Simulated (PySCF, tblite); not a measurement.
# C₆H₁₄BOP: geometry, infrared bands and NMR shifts

Aim: predict the infrared bands and NMR shifts of C₆H₁₄BOP (`[BH3-][P@@H+]1CCC(OC)=C1C`).

Computed with tblite 0.8.0 and PySCF 2.14.0, with density-fitted response routines of our own, on a single molecule in the gas phase. Atoms count from 0, in the outputs and in this text.

### Step 1. Starting geometry

23 atoms, charge 0, multiplicity 1; geometry from: force field or distance geometry start.

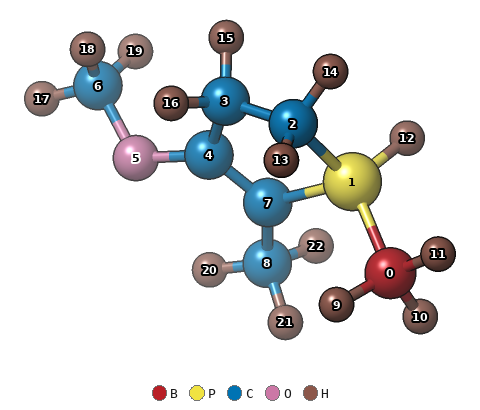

As it starts; boron red, phosphorus yellow, carbon blue, oxygen pink, hydrogen brown, atoms numbered.

### Step 2. Geometry optimisation with GFN2-xTB

What the job is given:

```
{"job": {"kind": "relax", "xc": "GFN2-xTB", "basis": "xTB"}, "charge": 0, "multiplicity": 1}
B     -3.073000     0.065300     0.302600
P     -1.507200    -0.295200    -0.634400
C     -0.730000    -1.814900     0.039800
C      0.683700    -1.386000     0.076100
C      0.885800     0.024800     0.211000
O      2.094800     0.613500     0.636700
C      3.338800     0.139000     0.109900
C     -0.136700     0.788000    -0.118100
C     -0.193500     2.280000    -0.088400
H     -2.847200    -0.013000     1.479100
H     -3.507500     1.124700     0.004500
H     -3.875800    -0.798800     0.060400
H     -1.603800    -0.264800    -1.997400
H     -1.210500    -2.067600     0.979500
H     -0.914100    -2.622700    -0.706100
H      1.302900    -1.851800    -0.717200
H      1.103600    -1.867300     1.026600
H      4.169800     0.690500     0.553700
H      3.409500    -0.945800     0.340100
H      3.402700     0.294700    -0.992600
H      0.704200     2.744000     0.319300
H     -1.076500     2.598200     0.525900
H     -0.424800     2.592200    -1.128200
```

Launch:

```
> OMP_NUM_THREADS=1 python probes_run.py task.json out
```

The driver reads the jobs from task.json and runs them one after another.

Standard output:

```text
step      E/eV     max force
  0    -755.37201    5.253
  1    -755.87909    1.269
  2    -756.00518    1.068
  3    -756.13185    0.616
  4    -756.16980    0.519
  5    -756.19820    0.327
  6    -756.21473    0.281
  7    -756.22769    0.268
  8    -756.23794    0.203
  9    -756.24517    0.160
 10    -756.25021    0.162
 11    -756.25333    0.134
 12    -756.25542    0.118
 13    -756.25735    0.105
 14    -756.25930    0.127
 15    -756.26096    0.131
 16    -756.26210    0.087
 17    -756.26296    0.085
 18    -756.26389    0.105
 19    -756.26510    0.105
 20    -756.26663    0.107
 21    -756.26834    0.093
 22    -756.27014    0.080
 23    -756.27199    0.101
 24    -756.27386    0.093
 25    -756.27571    0.084
 26    -756.27748    0.086
 27    -756.27905    0.093
 28    -756.28028    0.071
 29    -756.28124    0.064
 30    -756.28213    0.065
 31    -756.28311    0.076
 32    -756.28411    0.071
 33    -756.28499    0.065
 34    -756.28580    0.060
 35    -756.28674    0.068
 36    -756.28796    0.086
 37    -756.28926    0.078
 38    -756.29019    0.050
 39    -756.29085    0.068
 40    -756.29154    0.082
 41    -756.29240    0.080
 42    -756.29343    0.074
 43    -756.29450    0.068
 44    -756.29557    0.066
 45    -756.29669    0.072
 46    -756.29780    0.070
 47    -756.29874    0.063
 48    -756.29946    0.081
 49    -756.30010    0.071
 50    -756.30100    0.064
 51    -756.30253    0.071
 52    -756.30341    0.066
 53    -756.30451    0.079
 54    -756.30527    0.074
 55    -756.30620    0.058
 56    -756.30695    0.052
 57    -756.30767    0.054
 58    -756.30844    0.083
 59    -756.30938    0.086
 60    -756.31028    0.119
 61    -756.31131    0.070
 62    -756.31222    0.074
 63    -756.31323    0.069
 64    -756.31403    0.061
 65    -756.31523    0.069
 66    -756.31600    0.067
 67    -756.31572    0.166
 68    -756.31704    0.048
 69    -756.31753    0.044
 70    -756.31903    0.055
 71    -756.31934    0.052
 72    -756.32021    0.051
 73    -756.32064    0.048
 74    -756.32112    0.045
 75    -756.32150    0.085
 76    -756.32193    0.052
 77    -756.32248    0.051
 78    -756.32294    0.046
 79    -756.32326    0.039
 80    -756.32360    0.035
 81    -756.32386    0.039
 82    -756.32413    0.033
 83    -756.32439    0.039
 84    -756.32464    0.029
 85    -756.32482    0.021
 86    -756.32494    0.027
 87    -756.32503    0.021
 88    -756.32512    0.021
 89    -756.32522    0.019
 90    -756.32529    0.016
 91    -756.32537    0.018
 92    -756.32545    0.023
 93    -756.32555    0.027
 94    -756.32566    0.025
 95    -756.32578    0.021
 96    -756.32590    0.024
 97    -756.32602    0.026
 98    -756.32615    0.021
 99    -756.32625    0.021
100    -756.32634    0.019
101    -756.32641    0.020
102    -756.32649    0.018
103    -756.32658    0.022
104    -756.32669    0.022
105    -756.32684    0.027
106    -756.32704    0.036
107    -756.32729    0.035
108    -756.32754    0.029
109    -756.32776    0.027
110    -756.32796    0.028
111    -756.32820    0.030
112    -756.32853    0.030
113    -756.32888    0.032
114    -756.32918    0.031
115    -756.32938    0.025
116    -756.32951    0.033
117    -756.32958    0.021
118    -756.32968    0.027
119    -756.32973    0.015
120    -756.32976    0.011
121    -756.32978    0.010
122    -756.32982    0.014
123    -756.32985    0.013
124    -756.32988    0.011
125    -756.32990    0.011
126    -756.32993    0.017
127    -756.32997    0.020
128    -756.33002    0.017
129    -756.33007    0.016
130    -756.33012    0.015
131    -756.33016    0.016
132    -756.33021    0.014
133    -756.33027    0.016
134    -756.33031    0.013
135    -756.33034    0.013
136    -756.33037    0.014
137    -756.33039    0.010
138    -756.33040    0.008
```

The steps of the relaxation: (not every step is listed)

| step | energy from step 0 (eV) | largest force (eV/Å) |
| --- | --- | --- |
| 0 | 0.0000 | 5.2528 |
| 1 | -0.5071 | 1.2690 |
| 2 | -0.6332 | 1.0682 |
| 3 | -0.7598 | 0.6163 |
| 4 | -0.7978 | 0.5193 |
| 5 | -0.8262 | 0.3272 |
| 6 | -0.8427 | 0.2805 |
| 7 | -0.8557 | 0.2678 |
| 8 | -0.8659 | 0.2030 |
| 20 | -0.8946 | 0.1068 |
| 32 | -0.9121 | 0.0712 |
| 44 | -0.9236 | 0.0658 |
| 56 | -0.9349 | 0.0524 |
| 68 | -0.9450 | 0.0483 |
| 80 | -0.9516 | 0.0349 |
| 92 | -0.9534 | 0.0230 |
| 104 | -0.9547 | 0.0220 |
| 116 | -0.9575 | 0.0334 |
| 128 | -0.9580 | 0.0175 |
| 133 | -0.9583 | 0.0158 |
| 134 | -0.9583 | 0.0132 |
| 135 | -0.9583 | 0.0134 |
| 136 | -0.9584 | 0.0136 |
| 137 | -0.9584 | 0.0103 |
| 138 | -0.9584 | 0.0077 |

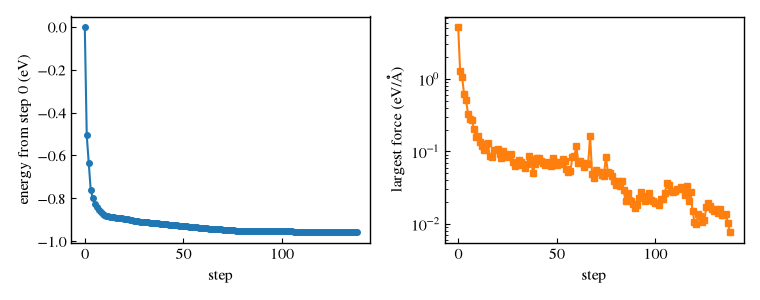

Energy and largest force along the relaxation.

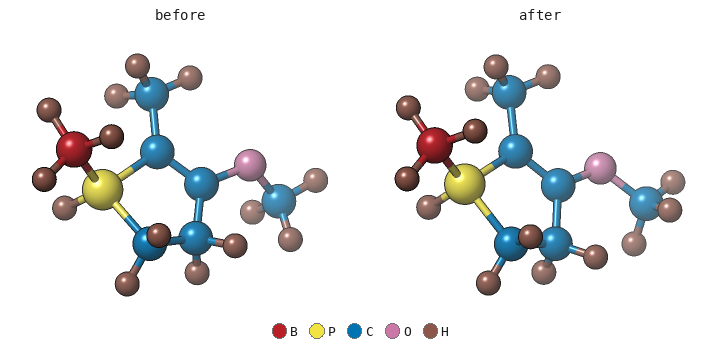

Before and after, at one scale.

Close pairs (by a distance rule), those that changed most:

| bond | before (Å) | after (Å) | change (Å) |
| --- | --- | --- | --- |
| C3–C4 | 1.432 | 1.509 | +0.078 |
| C2–C3 | 1.478 | 1.531 | +0.053 |
| C3–H16 | 1.145 | 1.092 | -0.053 |
| B0–P1 | 1.860 | 1.912 | +0.052 |
| C4–O5 | 1.410 | 1.360 | -0.051 |
| P1–H12 | 1.367 | 1.405 | +0.039 |
| C8–H21 | 1.122 | 1.089 | -0.032 |
| C4–C7 | 1.318 | 1.343 | +0.025 |

The final coordinates are the input of the step that follows.

### Step 3. Vibrational analysis with GFN2-xTB

What the job is given:

```
{"job": {"kind": "ir", "xc": "GFN2-xTB", "basis": "xTB"}, "charge": 0, "multiplicity": 1}
B     -3.236630     0.070569     0.468945
P     -1.604395    -0.230818    -0.480424
C     -0.623739    -1.746865    -0.096798
C      0.856245    -1.375469    -0.224163
C      0.964527     0.122332    -0.074483
O      2.156075     0.746518     0.124952
C      3.308020    -0.029165     0.356828
C     -0.168911     0.830080    -0.206333
C     -0.306371     2.314430    -0.107807
H     -2.890900     0.071628     1.612137
H     -3.648827     1.121035     0.089361
H     -3.939940    -0.847819     0.182949
H     -1.620755    -0.292269    -1.884402
H     -0.865805    -2.013957     0.936001
H     -0.904878    -2.587046    -0.732580
H      1.241597    -1.661367    -1.208584
H      1.451445    -1.897441     0.527681
H      4.130510     0.681672     0.424039
H      3.239495    -0.583508     1.298214
H      3.503582    -0.726443    -0.462918
H      0.593543     2.750847     0.318633
H     -1.165657     2.559409     0.515223
H     -0.472983     2.750628    -1.093453
```

Standard output:

```text
mode    cm-1     km/mol
  1      56.4      1.85
  2      81.1      4.51
  3      92.5      3.00
  4     103.1      4.69
  5     133.0      1.14
  6     166.9      0.81
  7     182.9      0.39
  8     200.3      0.87
  9     220.5      2.05
 10     277.2      1.65
 11     289.0      0.62
 12     388.3      8.79
 13     434.3      0.85
 14     480.9      5.36
 15     532.3     22.51
 16     558.3      1.95
 17     652.3      7.56
 18     705.1     63.00
 19     718.7     20.40
 20     759.8     14.58
 21     767.2      6.96
 22     841.3     34.98
 23     858.2     29.95
 24     878.1    147.26
 25     951.7     17.15
 26    1028.5     11.54
 27    1032.9      9.63
 28    1041.4      1.79
 29    1079.9    181.61
 30    1098.4     46.97
 31    1113.5     58.67
 32    1118.6      7.76
 33    1150.1     48.34
 34    1164.2      4.36
 35    1188.0      3.92
 36    1199.4     31.45
 37    1204.3     38.65
 38    1230.9    149.19
 39    1246.0     16.43
 40    1311.3     86.45
 41    1392.9      4.32
 42    1406.0      0.88
 43    1435.1      5.27
 44    1462.9      7.42
 45    1465.2      5.47
 46    1476.4      1.82
 47    1477.3      8.46
 48    1480.5      4.37
 49    1664.9    209.39
 50    2178.5    324.03
 51    2411.5    151.43
 52    2436.5    176.15
 53    2447.1    149.17
 54    2928.3     10.63
 55    2935.6     39.59
 56    2948.2     16.16
 57    2953.2     38.38
 58    2976.2     37.18
 59    2981.2     15.79
 60    2987.5     26.22
 61    3014.5      9.35
 62    3025.7     12.91
 63    3042.4     16.88
```

The strongest bands and the atoms that carry them (share of the mass-weighted mode):

| cm⁻¹ | km/mol | atoms |
| --- | --- | --- |
| 878 | 147.3 | H12 38 %, P1 10 % |
| 1080 | 181.6 | H9 29 %, H10 26 %, H11 26 %, B0 16 % |
| 1231 | 149.2 | C4 33 %, O5 18 %, H16 12 % |
| 1665 | 209.4 | C4 49 %, C7 46 % |
| 2178 | 324.0 | H12 97 % |
| 2412 | 151.4 | H9 91 % |
| 2436 | 176.2 | H11 77 %, H10 13 % |
| 2447 | 149.2 | H10 80 %, H11 15 % |

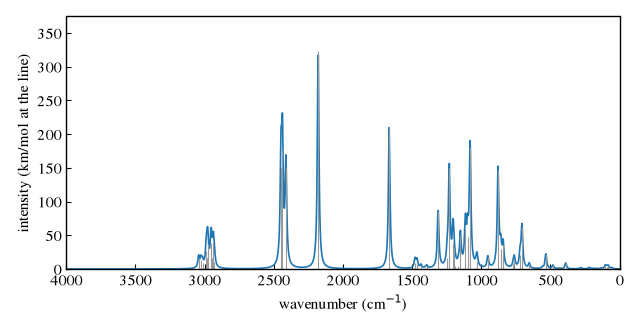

The infrared spectrum from these modes, unscaled. Lines are broadened to a width of 14 cm⁻¹ (Lorentzian).

### Step 4. Nuclear shieldings: PBE0/pcSseg-1

Settings changed since step 3:

```diff
@@ -1,2 +1,2 @@
-{"job": {"kind": "ir", "xc": "GFN2-xTB", "basis": "xTB"}, "charge": 0, "multiplicity": 1}
+{"job": {"kind": "nmr", "xc": "PBE0", "basis": "pcSseg-1"}, "charge": 0, "multiplicity": 1}
 B     -3.236630     0.070569     0.468945
```

With the program's defaults for keys left out, this is: GIAO PBE0/pcSseg-1 NMR shielding, non-relativistic, gas phase.

Standard output:

```text
coarse grid: 18992 points
cycle   1  E = -677.7006023046  dE =  1.192e+00  |g| = 6.435e-01  |ddm| = 4.312e+00
cycle   2  E = -677.6660845241  dE =  3.452e-02  |g| = 7.889e-01  |ddm| = 1.529e+00
cycle   3  E = -677.8016474755  dE = -1.356e-01  |g| = 1.253e-01  |ddm| = 8.546e-01
cycle   4  E = -677.8046288125  dE = -2.981e-03  |g| = 3.265e-02  |ddm| = 1.219e-01
cycle   5  E = -677.8048721219  dE = -2.433e-04  |g| = 8.158e-03  |ddm| = 3.954e-02
cycle   6  E = -677.8048846138  dE = -1.249e-05  |g| = 4.060e-03  |ddm| = 1.362e-02
cycle   7  E = -677.8048884400  dE = -3.826e-06  |g| = 1.121e-03  |ddm| = 4.643e-03
final grid: 176800 points
cycle   8  E = -677.8705688946  dE = -6.201e-05  |g| = 1.235e-02  |ddm| = 4.580e-02
cycle   9  E = -677.8705458455  dE =  2.305e-05  |g| = 1.671e-02  |ddm| = 2.262e-02
cycle  10  E = -677.8706017952  dE = -5.595e-05  |g| = 2.100e-03  |ddm| = 1.370e-02
cycle  11  E = -677.8706027148  dE = -9.196e-07  |g| = 2.683e-04  |ddm| = 2.104e-03
cycle  12  E = -677.8706027224  dE = -7.569e-09  |g| = 2.027e-04  |ddm| = 5.232e-04
cycle  13  E = -677.8706027329  dE = -1.057e-08  |g| = 4.276e-05  |ddm| = 2.409e-04
cycle  14  E = -677.8706027334  dE = -4.511e-10  |g| = 8.064e-06  |ddm| = 5.428e-05
converged SCF energy = -677.8706027334

GIAO shielding tensors (ppm)
atom      isotropic    diamagn.    paramagn.     s11        s22        s33       span
  0 B      150.608     190.225     -39.617    143.191    150.977    157.657     14.466
  1 P      328.572     968.448    -639.876    227.635    349.745    408.337    180.702
  2 C      165.064     256.721     -91.657    144.516    169.866    180.811     36.294
  3 C      154.922     254.598     -99.677    134.318    161.846    168.601     34.283
  4 C       18.020     259.323    -241.303    -70.352     47.654     76.758    147.111
  5 O      219.274     398.959    -179.685     81.253    275.105    301.463    220.210
  6 C      129.355     244.062    -114.708    103.713    104.240    180.111     76.398
  7 C       80.764     270.843    -190.079     -5.069    103.758    143.602    148.671
  8 C      175.160     245.138     -69.978    157.717    181.695    186.067     28.350
  9 H       31.095      29.710       1.386     27.805     29.884     35.597      7.793
 10 H       30.661      28.982       1.679     26.978     29.450     35.554      8.576
 11 H       30.866      28.619       2.247     27.238     29.268     36.092      8.854
 12 H       26.047      30.863      -4.816     22.630     23.805     31.706      9.077
 13 H       29.805      32.910      -3.105     24.429     28.832     36.153     11.725
 14 H       29.688      31.323      -1.635     24.918     27.454     36.693     11.775
 15 H       28.981      32.628      -3.647     24.039     28.037     34.866     10.827
 16 H       28.896      33.247      -4.351     22.964     28.757     34.967     12.003
 17 H       27.615      27.539       0.076     23.366     25.682     33.797     10.431
 18 H       27.833      29.607      -1.774     24.053     25.664     33.781      9.728
 19 H       27.912      28.917      -1.005     23.823     26.217     33.697      9.873
 20 H       29.331      30.932      -1.601     23.717     29.533     34.743     11.026
 21 H       29.771      29.927      -0.156     23.894     29.606     35.813     11.919
 22 H       30.330      29.202       1.128     25.859     27.268     37.863     12.005
```

It took 60 s on 1 thread of Arm Neoverse V1, shared host; peak memory 1.1 GiB.

The references, computed at this level on geometries of the same kind, shield at (ppm): ¹H TMS 31.72, ¹³C TMS 186.9, ¹⁷O H2O 336.1, ³¹P H3PO4 318.4, ¹¹B BF3·OEt2 100.1. Their shielding less the atom's gives the shift. The references are single molecules in the gas phase, so shifts against H2O, NH3, PH3, H3PO4 or CFCl3 are not on the usual liquid scales and can be off by tens of ppm. Atoms listed in one row are averaged.

| atoms | environment | σ (ppm) | δ (ppm) | δ scaled to CDCl3 |
| --- | --- | --- | --- | --- |
| C4 | alkene carbon bearing oxygen | 18.0 | 168.9 | 162.9 |
| C7 | β carbon of an enol-ether or enamine type C=C | 80.8 | 106.2 | 101.7 |
| C6 | methyl carbon bonded to O | 129.4 | 57.6 | 54.3 |
| C3 | allylic sp3 CH2 | 154.9 | 32.0 | 29.3 |
| C2 | sp3 CH2 bonded to P | 165.1 | 21.9 | 19.4 |
| C8 | allylic methyl carbon | 175.2 | 11.8 | 9.6 |
| H12 | hydrogen on a phosphorus bonded to 2 C, B, in a 5-membered ring | 26.05 | 5.67 | – |
| H17, H18, H19 | hydrogen on a methyl carbon bonded to O | 27.79 | 3.93 | 3.81 |
| H16 | hydrogen on an allylic sp3 CH2 | 28.90 | 2.82 | 2.77 |
| H15 | hydrogen on an allylic sp3 CH2 | 28.98 | 2.74 | 2.68 |
| H14 | hydrogen on an sp3 CH2 bonded to P | 29.69 | 2.03 | 2.02 |
| H13 | hydrogen on an sp3 CH2 bonded to P | 29.80 | 1.91 | 1.91 |
| H20, H21, H22 | hydrogen on an allylic methyl carbon | 29.81 | 1.91 | 1.90 |
| H9, H10, H11 | hydrogen on a boron bonded to P | 30.87 | 0.84 | – |
| B0 | boron bonded to P, 3 H | 150.6 | -50.5 | – |
| P1 | phosphorus bonded to 2 C, B, H, in a 5-membered ring | 328.6 | -10.2 | – |
| O5 | ether oxygen | 219.3 | 116.8 | – |

The scaled column applies a straight-line fit of computed shieldings to shifts measured in CDCl3 (root-mean-square error 0.16 ppm for H, 1.9 ppm for C).

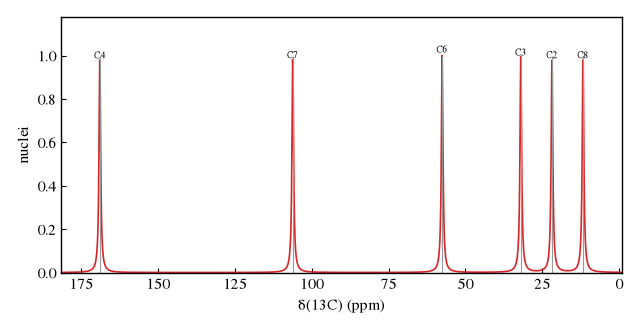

¹³C lines at the computed shifts, without couplings. Lines are broadened to a width of 0.63 ppm (Lorentzian).

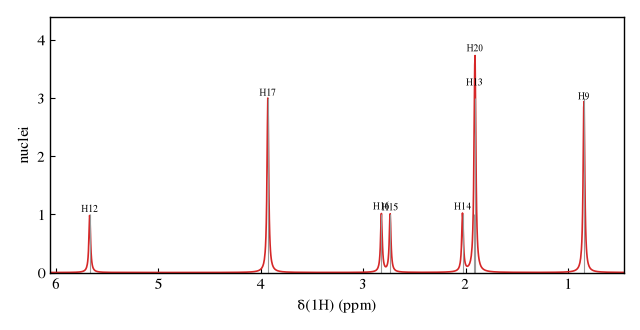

¹H lines at the computed shifts, without couplings. Lines are broadened to a width of 0.02 ppm (Lorentzian).

Charges from the same density, by scheme (e):

| atoms | Mulliken | IAO | Hirshfeld | ESP fit |
| --- | --- | --- | --- | --- |
| B0 | -0.22 | -0.68 | -0.16 | -0.30 |
| P1 | 0.48 | 0.92 | 0.34 | 0.56 |
| C2 | -0.43 | -0.45 | -0.10 | -0.44 |
| C3 | -0.20 | -0.28 | -0.07 | -0.06 |
| C4 | 0.28 | 0.20 | 0.08 | 0.27 |
| O5 | -0.48 | -0.33 | -0.10 | -0.21 |
| C6 | -0.04 | -0.21 | -0.03 | -0.24 |
| C7 | -0.66 | -0.28 | -0.08 | -0.22 |
| C8 | -0.13 | -0.42 | -0.12 | -0.43 |

ESP fit charges:

B0 -0.30; P1 0.56; C2 -0.44; C3 -0.06; C4 0.27; O5 -0.21; C6 -0.24; C7 -0.22; C8 -0.43; H9 -0.05; H10 -0.05; H11 -0.07; H12 -0.02; H13 0.16; H14 0.15; H15 0.07; H16 0.08; H17 0.15; H18 0.13; H19 0.11; H20 0.13; H21 0.16; H22 0.14

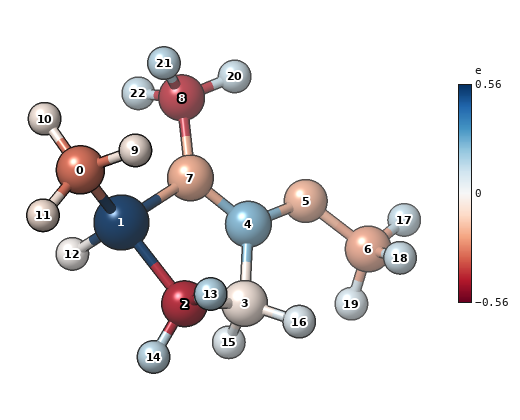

ESP fit charges, as colours on the atoms.

Mayer bond orders: B0–P1 0.87, P1–C2 0.93, C2–C3 1.02, C3–C4 1.03, C4–O5 1.04, O5–C6 0.90, C4–C7 1.70, C7–C8 1.08, C7–P1 0.93.

Ring of atoms P1, C2, C3, C4, C7: NICS(0) -5.0, NICS(1) -3.8, NICS(1)zz -1.1 ppm (means of both faces).

Orbitals, density, ELF and potential are computed afterwards from the orbital file.

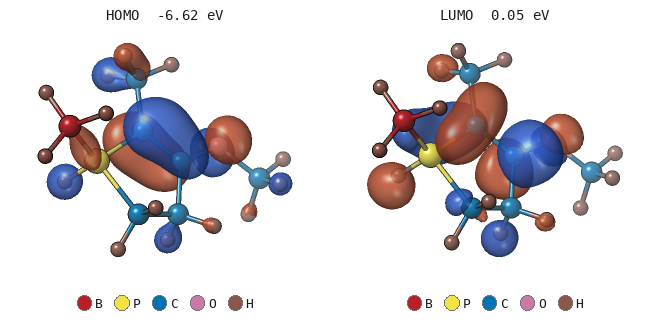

PBE0/pcSseg-1 orbitals near the gap, drawn at the value that encloses 70 % of each; the two colours are the two signs.

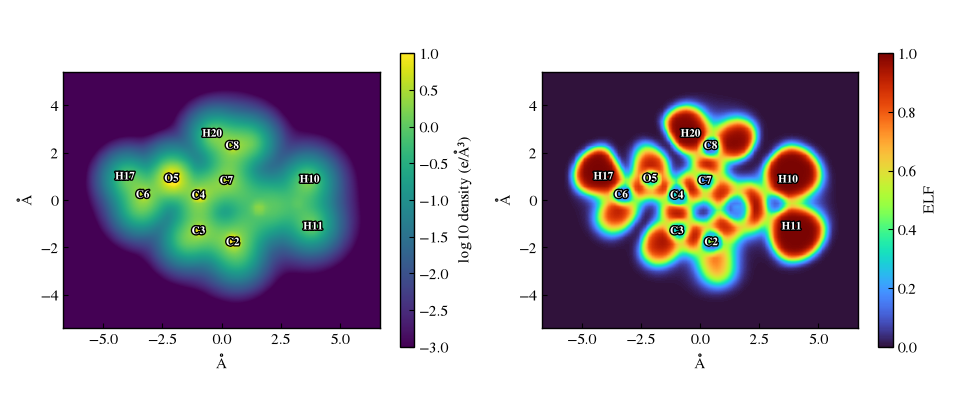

Density (left) and ELF (right) in a plane through or near 11 of the atoms.

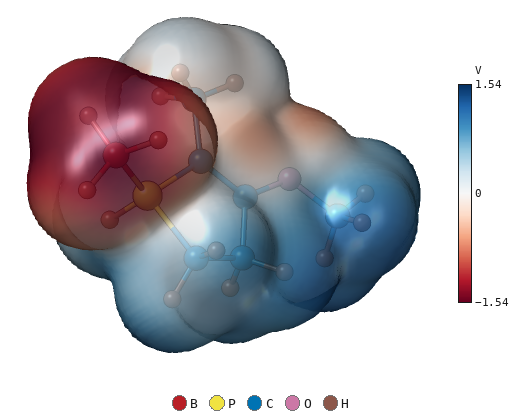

Electrostatic potential on the surface of density 0.002 e/bohr³; red is low, blue high. It runs from -1.54 to 1.30 V.

### Step 5. Outcome

| quantity | value |
| --- | --- |
| strongest single infrared mode (GFN2-xTB) | 2178 cm⁻¹, 324 km/mol |
| zero-point energy (GFN2-xTB) | 115.9 kcal/mol |
| ¹³C shifts against TMS (PBE0/pcSseg-1) | 168.9, 106.2, 57.6, 32.0, 21.9, 11.8 ppm |
| ¹H shifts against TMS (PBE0/pcSseg-1, means over atoms taken as alike) | 5.67, 3.93, 2.82, 2.74, 2.03, 1.91, 1.91, 0.84 ppm |
| ¹¹B shifts against BF3·OEt2 (PBE0/pcSseg-1) | -50.5 ppm |
| ³¹P shifts against H3PO4 (PBE0/pcSseg-1) | -10.2 ppm |
| ¹⁷O shifts against H2O (PBE0/pcSseg-1) | 116.8 ppm |
| surface potential, least and greatest | -1.54 V and 1.30 V |

In words: Over 138 steps the energy fell by 0.958 eV; of the close pairs, C3–C4 changed most, 1.432 to 1.509 Å. All 63 modes are real, so the xTB geometry is a minimum. The strongest single mode, at 2178 cm⁻¹, moves mainly H12. GFN2-xTB is a fitted tight-binding method: band positions and strengths are rough. Its intensities can rank the bands wrongly. The most deshielded carbon is C4 (alkene carbon bearing oxygen), at 168.9 ppm: an sp2 carbon further deshielded by the attached heteroatom. At PBE0/pcSseg-1: The largest span, 220 ppm, is at O5, where the paramagnetic term is -180 ppm.
